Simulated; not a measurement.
# Ti (model cell, started as body-centred cubic): a soft mode frozen in

Aim: this structure of Ti (model cell, started as body-centred cubic) is to be tested for unstable modes, and one is followed downhill.

Calculated with an electronic-structure code; DFT PBEsol, scalar-relativistic, plane waves, PAW; PAW set soft_1.

This is not the structure that Ti takes at ambient pressure and room temperature (hexagonal, No. 194); it is a model or a phase of other conditions.

## (1) Set-up

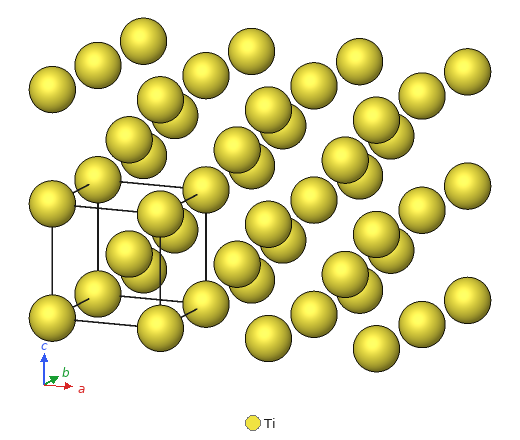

The cell as given, slightly off an axis (titanium yellow). 3×2×2 cells are drawn. This picture shows the conventional cell, with its axes. Some periodic images of atoms are drawn too.

## (2) The dispersion

The cell comes from relaxations at this level that are not shown. Stability and thermal properties need the whole zone. Linear response on a 4×4×4 q mesh gives force constants as far as a supercell of that size would.

Input file input.yaml:

```yaml
crystal:
  lattice:
    - [-1.6043018255, 1.6043018255, 1.6043018255]
    - [1.6043018255, -1.6043018255, 1.6043018255]
    - [1.6043018255, 1.6043018255, -1.6043018255]
  atoms:
    - { symbol: Ti, position: [0.0, 0.0, 0.0] }
kpoints:
  mp_grid: { grid: [20, 20, 20] }
hamiltonian:
  xc: pbesol
  pseudopotentials: { kind: paw, paw: { folder: soft_1 }, xc_functional: pbe }
scf:
  occupations: { method: methfessel_paxton, width: 0.2 }
output:
  eigenvalues: true
phonons:
  method: dfpt
  qmesh: [4, 4, 4]
  temperatures: { t_max: 1000, t_step: 50 }
  qpath:
    path:
      - [[0.0, 0.0, 0.0], [0.5, -0.5, 0.5], [0.0, 0.0, 0.5], [0.0, 0.0, 0.0], [0.25, 0.25, 0.25], [0.5, -0.5, 0.5]]
      - [[0.25, 0.25, 0.25], [0.0, 0.0, 0.5]]
    npoints: 10
```

On the command line:

```bash
$ dft run input.yaml --threads 4 --pin off --max-ram 16384MiB --backend cpu --events-out ev --progress --plain --runs-dir out
```

Numbers of over 12 decimals in the logs are rounded to 6 here.

The program printed:

```text
Engine: dft, aarch64-unknown-linux-gnu
Pseudopotentials: kind: paw
Pseudopotential: Ti, paw, valence charge 12, recommended cutoff 420 eV (normal), soft_1/Ti.paw
Functional definition: PBEsol
  exchange = pbesol_x
  correlation = pbesol_c
Crystal: 1 atoms, lattice volume = 16.517 Å³
Basis set: ecut = 420 eV, 321 PW (Γ), exchange–correlation on 40×40×40 points (8 copies of the dense FFT grid, shifted against one another)
Bands: 10, of which v1, the nominal top of the filled ones, is band 6 counted from 1 (5 counted from 0)
Symmetry: 48 space group operations
k-points: 256 of 8000
Non-local potential: Ti, projectors of the file, l = 0: 3, l = 1: 2, l = 2: 3, l = 3: 1
PAW form: soft (Blöchl's): semilocal exchange-correlation on the pseudo side does not see the compensation charge
PAW frozen core: Ti, regenerated for the run's functional, and the local potential with it (the file was generated under x = pbe(κ = 0.804, μ = 0.219515), c = pbe(β = 0.066725))
PAW one-centre angular grid: Ti, 590 points (default); XC on 64 Gauss nodes
Initial density: superposition of atomic densities (chi_scale 0.1, normalization cell)
Initial wavefunctions: pseudopotential atomic-orbital guess
Functional: x = pbesol(κ = 0.804, μ = 0.123457), c = pbesol(β = 0.046)
SCF iter   1: F=—  HF=-2473.996287 eV  |F-HF|=—  |Δ(HF+E_count)|=         —  Δρ=5.89e-2  dr2=6.06e-1  ethr=3.10e-3  ⟨swp⟩=4.2  Hψ=12743  notcnv=0
preconditioner: auto → none  [metal: Δε(μ)=0.023 eV  Ē_g=4.741 eV  σ=0.200 eV  W_gap=0.10  n_scr=0 (ndim 8)  ℏωp=18.3 eV  f_vac=0.000  D(μ)=2.11/eV (n_scr^D=42)]
SCF iter   2: F=—  HF=-2473.813099 eV  |F-HF|=—  |Δ(HF+E_count)|=   1.83e-1  S|Δr|=    0.00e0  Δρ=1.84e-2  dr2=3.79e-2  ethr=3.10e-3  ⟨swp⟩=2.9  Hψ=7060  notcnv=0  defer=9
SCF iter   3: F=—  HF=-2473.796804 eV  |F-HF|=—  |Δ(HF+E_count)|=   1.63e-2  S|Δr|=    0.00e0  Δρ=3.48e-3  dr2=1.26e-3  ethr=3.16e-4  ⟨swp⟩=2.0  Hψ=4622  notcnv=0  defer=9
SCF iter   4: F=—  HF=-2473.795987 eV  |F-HF|=—  |Δ(HF+E_count)|=   8.17e-4  S|Δr|=    0.00e0  Δρ=6.19e-4  dr2=4.60e-5  ethr=1.05e-5  ⟨swp⟩=2.0  Hψ=3077  notcnv=0  defer=9
SCF iter   5: F=—  HF=-2473.795978 eV  |F-HF|=—  |Δ(HF+E_count)|=   8.62e-6  S|Δr|=    0.00e0  Δρ=9.62e-5  dr2=1.25e-6  ethr=3.84e-7  ⟨swp⟩=2.1  Hψ=3864  notcnv=0  defer=9
SCF iter   6: F=—  HF=-2473.795980 eV  |F-HF|=—  |Δ(HF+E_count)|=   2.28e-6  S|Δr|=    0.00e0  Δρ=5.73e-6  dr2=4.10e-9  ethr=1.04e-8  ⟨swp⟩=2.2  Hψ=3892  notcnv=0  defer=9
SCF iter   7: F=—  HF=-2473.795980 eV  |F-HF|=—  |Δ(HF+E_count)|=   2.74e-9  S|Δr|=    0.00e0  Δρ=4.80e-7  dr2=2.08e-11  ethr=3.42e-11  ⟨swp⟩=2.1  Hψ=4120  notcnv=0  defer=9
SCF iter   8: F=-2473.795980 eV  HF=-2473.795980 eV  |F-HF|=4.55e-13  |Δ(HF+E_count)|=  1.36e-11  S|Δr|=    0.00e0  Δρ=2.41e-8  dr2=4.85e-14  ethr=1.00e-12  ⟨swp⟩=4.8  Hψ=8867  notcnv=0
SCF 1 converged in 8 iterations: F = -2473.795980 eV  dr2 = 4.85e-14
  greatest PAW one-centre occupation: 0.999 electrons in one spin orbital (limit 2), on the Ti atom at site 0 (counted from 0), in its partial waves of l = 0
NSCF: frozen V_eff on 256 k-points
NSCF: frozen V_eff on 641 k-points
DFPT response loops at q = (0, 0, 0) (fractional): preconditioner auto → Kerker (q_TF=auto, 2.587 Å⁻¹) (partly filled bands, converged f_vac=0.000); β = 1.00, the filter's whole step (`scf.mixing.beta` (0.50) is not read by the response loops under this deck's `scf.mixing.preconditioner`; to damp them name `kerker` or `kerker_dos`, under which they read `scf.mixing.beta`, and type it under 1.00, their step now; both keys bind the ground state too); Broyden in place of MSR1
NSCF: frozen V_eff on 8400 k-points
DFPT response loops at q = (0, 0, 0.25) (fractional): mixed as the last ones told, above
NSCF: frozen V_eff on 4224 k-points
DFPT response loops at q = (0, 0, -0.5) (fractional): mixed as the last ones told, above
NSCF: frozen V_eff on 16000 k-points
DFPT response loops at q = (0, 0.25, 0.25) (fractional): mixed as the last ones told, above
NSCF: frozen V_eff on 2232 k-points
DFPT response loops at q = (0.25, 0.25, 0.25) (fractional): mixed as the last ones told, above
NSCF: frozen V_eff on 4420 k-points
DFPT response loops at q = (0.25, 0.25, -0.25) (fractional): mixed as the last ones told, above
NSCF: frozen V_eff on 8400 k-points
DFPT response loops at q = (0.25, -0.5, -0.5) (fractional): mixed as the last ones told, above
NSCF: frozen V_eff on 1282 k-points
DFPT response loops at q = (-0.5, -0.5, -0.5) (fractional): mixed as the last ones told, above
SCF converged after 8 iterations
Stability not checked: this state was not tested for a lower state beside it, because cold or Methfessel-Paxton smearing, or corrected tetrahedra, fill the levels in a way that the test cannot read (fill_not_monotonic; see scf.lower_state_search)
Free energy (F): -2473.795980 eV
Harris-Foulkes:  -2473.795980 eV  (|F-HF|=4.55e-13)
Internal energy: -2473.796731 eV  (E = F + TS)
E sigma→0 (E₀):  -2473.796168 eV
Entropy (-TS):   0.000751 eV (0.751 meV/atom)
Fermi energy:    13.696620 eV
--- Per-component energies (eV) ---
  E_band       = -147.828610
  E_kinetic    = 282.478963
  E_local      = -846.289006  (includes V_loc(G=0)·N_el)
  E_nonlocal   = 62.295931
  E_hartree    = 336.602704
  E_xc         = -115.479495
  E_vxc        = -145.297070  (∫ρ·V_xc dr)
  E_paw        = -1017.624156  (= ΣΔE_a)
  E_vpaw       = -174.222765  (= ΣTr[D̂ρ^β])
  E_aug_tail   = -0.000077  (compensation charges beyond the density's cutoff)
  E_ewald      = -1175.920979
  E_core_change = 0.139385  (= ΣΔE_core)
  E_smearing   = 0.000751  (= −TS)
  E_closure    = -0.000000  (closes the sum)
  Σ components = -2473.795980   (vs F -2473.795980, Δ=0.00e0)
--- Band table (eV; the first three rows and the last of 256) ---
  k-point 0: bands = ["-42.4539", "-18.3596", "-18.3596", "-18.3596", "7.6725", "14.7313", "14.7313", "14.7313", "16.6232", "16.6232"]
  k-point 1: bands = ["-42.4499", "-18.3803", "-18.3659", "-18.3597", "7.7624", "14.6885", "14.7204", "14.7987", "16.5713", "16.6256"]
  k-point 2: bands = ["-42.4383", "-18.4400", "-18.3841", "-18.3602", "8.0264", "14.5667", "14.6745", "14.9977", "16.4460", "16.6344"]
  k-point 255: bands = ["-42.1735", "-18.9090", "-18.9090", "-18.9090", "11.4143", "11.4143", "17.9057", "17.9057", "17.9057", "22.4597"]
--- Phonons (Γ-DFPT): 1 representative perturbation + reference (Σ response iterations 3) ---
  ASR residual: 5.068e-6 → 0.000e0 eV/Å²; symmetrization residual: 1.213e-12 eV/Å²
  ASR residual per site (eV/Å²): 5.07e-6
  Γ frequencies (cm⁻¹): 0.00 0.00 0.00
--- Phonons (arbitrary-q DFPT): 8 irreducible q on the 4×4×4 mesh ---
  q = [0.0000, 0.0000, 0.0000] (star 1, of the zone-centre solve; hermiticity 9.12e-8, symmetrization 2.39e-7): -0.00 -0.00 -0.00
  q = [0.0000, 0.0000, 0.2500] (star 12, 2 solved perturbations in 6410 linear systems a pass and spin channel, the states on 4200 of 8000 k-point pairs; hermiticity 7.71e-14, symmetrization 3.13e-13): -80.68 91.95 164.36
  q = [0.0000, 0.0000, -0.5000] (star 6, 2 solved perturbations in 3278 linear systems a pass and spin channel, the states on 2112 of 8000 k-point pairs; hermiticity 2.20e-8, symmetrization 1.98e-8): -163.77 153.51 158.41
  q = [0.0000, 0.2500, 0.2500] (star 24, 2 solved perturbations in 12200 linear systems a pass and spin channel, the states on 8000 of 8000 k-point pairs; hermiticity 1.90e-7, symmetrization 2.82e-13): -103.50 75.99 189.58
  q = [0.2500, 0.2500, 0.2500] (star 2, 1 solved perturbation on 1116 of 8000 k-point pairs; hermiticity 3.35e-13, symmetrization 1.41e-12): -109.12 -109.12 -109.12
  q = [0.2500, 0.2500, -0.2500] (star 6, 2 solved perturbations in 3420 linear systems a pass and spin channel, the states on 2210 of 8000 k-point pairs; hermiticity 2.64e-13, symmetrization 1.18e-13): 127.10 152.49 152.49
  q = [0.2500, -0.5000, -0.5000] (star 12, 2 solved perturbations in 6410 linear systems a pass and spin channel, the states on 4200 of 8000 k-point pairs; hermiticity 1.01e-7, symmetrization 1.78e-8): 168.42 201.32 201.37
  q = [-0.5000, -0.5000, -0.5000] (star 1, 1 solved perturbation on 641 of 8000 k-point pairs; hermiticity 2.68e-8, symmetrization 1.34e-8): 224.12 224.12 224.12
  sum rule: each row above includes the acoustic sum rule's correction from the zone centre's row sums; it moved no ω² by more than (0.17 cm⁻¹)²
  mesh force constants: q→R imaginary residual 0.00e0; ASR residual 5.068e-6 → 0.000e0 eV/Å²; symmetrization residual 1.110e-15 eV/Å²
  interpolated dispersion: 62 rows × 3 modes
  density of states and harmonic sums: on the 28×28×28 q-mesh, interpolated from the force constants of a 4×4×4 supercell (no non-analytic term)
  largest difference from the sums on the solved wave vectors: F 2.09e-2 eV, S 2.65e-5 and C_V 5.69e-6 eV/K
  zero-point energy: 0.020807 eV/cell   skipped modes (ω ≤ 0): 452, of them read as no rigid motion or as one in doubt: 449 (7.316e-1 modes/cell left out, lowest -167.27 cm⁻¹)   left out of the sums: 2.44e-1 of the cell's modes: C_V's classical limit lies that fraction below 3 k_B per atom; for a crystal, a wire or a layer, F and S can be off by more, and a phonons.interpolated_qmesh denser along its periods is the remedy for the sampling
```

Run time: 2.3 min. Hardware: 4 threads of Arm Neoverse V1, shared host; peak memory 3.5 GiB; 8.5 min of CPU time.

The column dr2 measures how far the density is from self-consistency, as an energy; F and HF (Harris–Foulkes) agree once it is small.

This step gave:

* volume per atom: 16.52 Å³
* gap on the k-mesh: 0 eV
* sum-rule residual before enforcement: 5.07e-6 eV/Å²
* lowest frequency on the path: -167.2 cm⁻¹
* highest frequency on the path or at a solved wavevector: 224.1 cm⁻¹
* lowest mode on the q mesh (acoustic modes at Γ apart): -163.8 cm⁻¹

Frequencies (cm⁻¹) solved at each irreducible wavevector; negative means imaginary. Frequencies by wavevector, by row:

```csv
q in reciprocal lattice units,star,mode 1,mode 2,mode 3
0 0 0,1,0,0,0
0 0 0.25,12,-80.7,92,164.4
0 0 -0.5,6,-163.8,153.5,158.4
0 0.25 0.25,24,-103.5,76,189.6
0.25 0.25 0.25,2,-109.1,-109.1,-109.1
0.25 0.25 -0.25,6,127.1,152.5,152.5
0.25 -0.5 -0.5,12,168.4,201.3,201.4
-0.5 -0.5 -0.5,1,224.1,224.1,224.1
```

Interpolated from a 4×4×4 q mesh. Phonon branches along the path, in cm⁻¹:

```
    point  branch 1  branch 2  branch 3
        Γ         0         0         0
        H       224       224       224
        N      -164       154       158
        Γ         0         0         0
        P      -109      -109      -109
        H       224       224       224
jump to P      -109      -109      -109
        N      -164       154       158
```

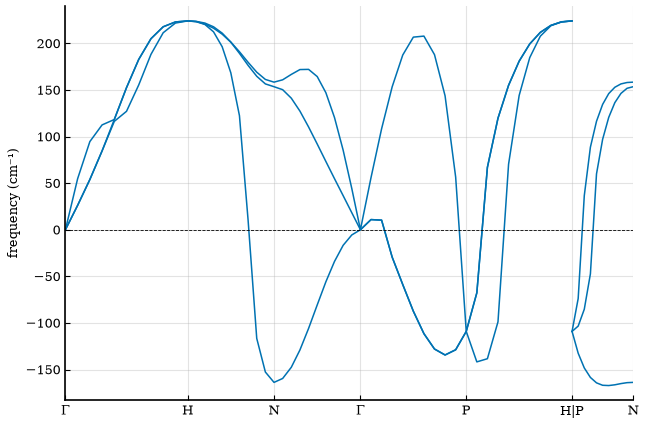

Phonon branches along the path.

Symmetry leaves 8 wavevectors to solve. The lowest mode among them, the acoustic zeros apart, lies at q = (0, 0, -0.5) and is imaginary, 163.8i cm⁻¹, so the energy falls along it. Between them the interpolated path dips to 167i cm⁻¹.

## (3) The mode frozen in, largest atomic shift 0 Å

The mode followed lies at q = (0, 0, -0.5) with frequency 163.8i cm⁻¹, the softest among the wavevectors solved. At small amplitude the distorted cell has space group no. 63 by a symmetry search on the positions. The undistorted cell that holds it gives the zero of energy on the same k mesh.

System of this step: Ti (model cell, started as body-centred cubic). The structure is cubic, space group Im-3m (No. 229). Conventional cell: a = 3.209 Å, b = 3.209 Å, c = 3.209 Å, α = 90.00°, β = 90.00°, γ = 90.00°. Nearest to Ti lie 8 Ti at 2.78 Å.

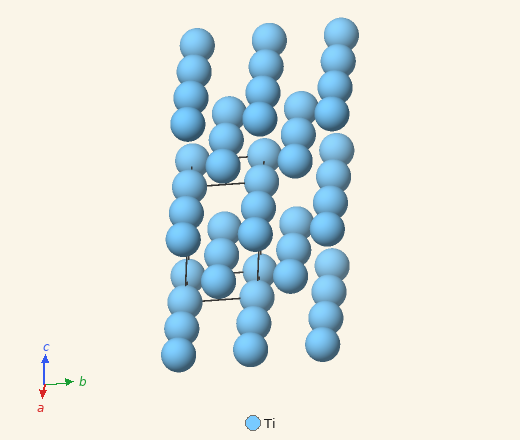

The cell of this step (titanium blue). 3×2×2 cells are drawn. Some periodic images of atoms are drawn too.

input.yaml, the sections that differ from step 2:

```yaml
crystal:
  lattice:
    - [-1.6043018255, 1.6043018255, 1.6043018255]
    - [1.6043018255, -1.6043018255, 1.6043018255]
    - [3.208603651, 3.208603651, 0.0]
  atoms:
    - { symbol: Ti, position: [0.0, 0.0, 0.0] }
    - { symbol: Ti, position: [0.5, 0.5, 0.5] }
kpoints:
  mp_grid: { grid: [16, 16, 10] }
output:
  forces: true
  stress: true
  eigenvalues: true
# hamiltonian, scf: as in step 2
# phonons: removed
```

The program printed:

```text
[...]
Crystal: 2 atoms, lattice volume = 33.033 Å³
Basis set: ecut = 420 eV, 649 PW (Γ), exchange–correlation on 40×40×64 points (8 copies of the dense FFT grid, shifted against one another)
Bands: 16, of which v1, the nominal top of the filled ones, is band 12 counted from 1 (11 counted from 0)
Symmetry: 16 space group operations
[...]
k-points: 438 of 2560
[...]
--- Band table (eV; the first three rows and the last of 438) ---
  k-point 0: bands = [... 8 lower, 7.6725, 11.1170, 13.2412, 14.7313, 14.7314, 14.7317, 14.9979, 16.6206]
  k-point 1: bands = [... 8 lower, 7.7624, 11.0916, 13.2727, 14.6885, 14.7207, 14.7987, 14.8198, 16.5710]
  k-point 2: bands = [... 8 lower, 8.0264, 10.9804, 13.3653, 14.4391, 14.5666, 14.6748, 14.9978, 16.4458]
  k-point 437: bands = [... 8 lower, 12.0418, 12.0418, 12.6072, 12.6072, 14.9850, 14.9850, 15.6869, 15.6869]
[key lines of the parts left out:]
SCF converged after 6 iterations
Free energy (F): -4947.592618 eV
Fermi energy:    13.697693 eV
P = ⅓ Tr σ = -0.0280 GPa (-0.280 kbar)
```

The job ended after 3.4 s (4 threads; peak memory 0.47 GiB; 13 s of CPU time).

This step gave:

| Quantity | Value |
| --- | --- |
| pressure | -0.02796 GPa |
| energy from the undistorted cell | 0 meV/atom |

The run ends at a pressure of -0.03 GPa.

## (4) The mode frozen in, largest atomic shift 0.22 Å

The atoms are moved along the unstable eigenvector, the largest shift by 0.22 Å, with the cell fixed.

Changes to input.yaml since step 3:

```diff
@@ -6,4 +6,4 @@
   atoms:
-    - { symbol: Ti, position: [0.0, 0.0, 0.0] }
-    - { symbol: Ti, position: [0.5, 0.5, 0.5] }
+    - { symbol: Ti, position: [-0.0484832372, 0.0484832372, 0.0] }
+    - { symbol: Ti, position: [0.5484832372, 0.4515167628, 0.5] }
 kpoints:
```

The program printed:

```text
[...]
Crystal: 2 atoms, lattice volume = 33.033 Å³
Basis set: ecut = 420 eV, 649 PW (Γ), exchange–correlation on 40×40×64 points (8 copies of the dense FFT grid, shifted against one another)
Bands: 16, of which v1, the nominal top of the filled ones, is band 12 counted from 1 (11 counted from 0)
Symmetry: 8 space group operations
[...]
k-points: 438 of 2560
[...]
--- Band table (eV; the first three rows and the last of 438) ---
  k-point 0: bands = [... 8 lower, 7.6784, 11.1249, 13.3443, 14.5493, 14.9312, 14.9894, 14.9921, 16.2223]
  k-point 1: bands = [... 8 lower, 7.7683, 11.0986, 13.3536, 14.5011, 14.8154, 14.8944, 15.0707, 16.1126]
  k-point 2: bands = [... 8 lower, 8.0328, 10.9863, 13.3891, 14.3679, 14.4341, 14.7806, 15.2932, 15.9822]
  k-point 437: bands = [... 8 lower, 11.6637, 11.6637, 12.9719, 12.9719, 14.9650, 14.9650, 15.8732, 15.8732]
[key lines of the parts left out:]
SCF converged after 6 iterations
Free energy (F): -4947.686160 eV
Fermi energy:    13.729359 eV
P = ⅓ Tr σ = 0.6760 GPa (6.760 kbar)
```

Elapsed: 3.6 s, on 4 threads; peak memory 0.47 GiB; 13 s of CPU time.

This step gave:

```
pressure                         : 0.6760 GPa
energy from the undistorted cell : -46.90 meV/atom
```

The energy, extrapolated to zero smearing, is -46.90 meV/atom against the undistorted cell.

The run ends at a pressure of 0.68 GPa, with forces up to 0.088 eV/Å.

## (5) Energy along the mode, all amplitudes (two of the runs are shown above)

An imaginary frequency means negative curvature, so the energy should fall and then rise again as anharmonic terms take over.

Numbers from this step:

```
depth at the lowest point sampled  : 46.90 meV/atom
largest atomic shift at that point : 0.22 Å
```

The energy from the parent by largest atomic shift:

```csv
largest atomic shift (Å),energy from the parent (meV/atom)
0.000,0
0.040,-3.55
0.080,-12.8
0.140,-30.4
0.220,-46.9
0.320,-34.6
0.450,46.5
```

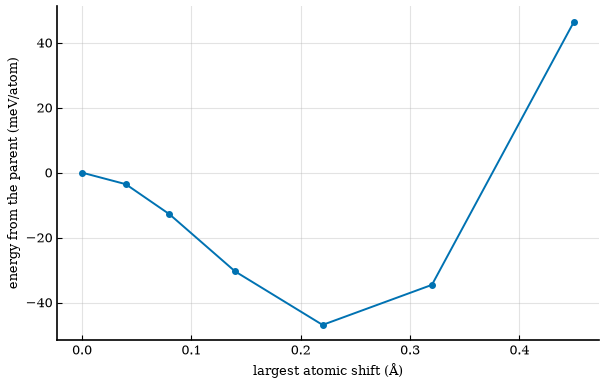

Energy from the parent against largest atomic shift.

Displacement at unit largest shift by atom:

```
atom   x (Å)   y (Å)  z (Å)   size
 Ti1   0.707  -0.707  0.000  1.000
 Ti2  -0.707   0.707  0.000  1.000
```

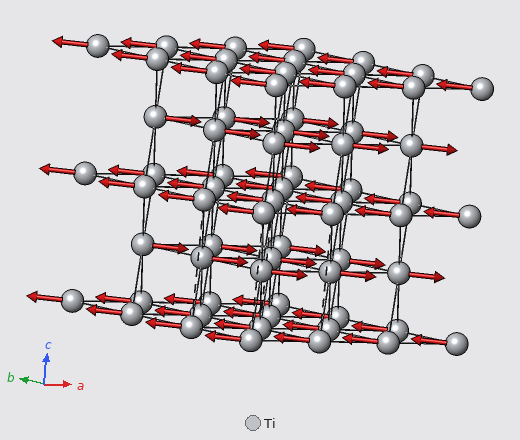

Displacement at unit largest shift as arrows, the longest 1.000 Å. 3×3×2 cells are drawn. Some periodic images of atoms are drawn too.

The lowest of the steps tried is at 0.22 Å, 46.9 meV/atom below the parent; the bottom of the well need not coincide with a step.

(Continued in part 2 of 2.)

[Logs are printed without paths, hosts, clocks, repeated set-up lines and the standing remarks that a program may print on its own settings, such as how far it seeks lower states.]

[Hosts, paths, dates, database ids (printed as entryN), source tags and the programs' standing remarks are cut or masked in the printed files.]
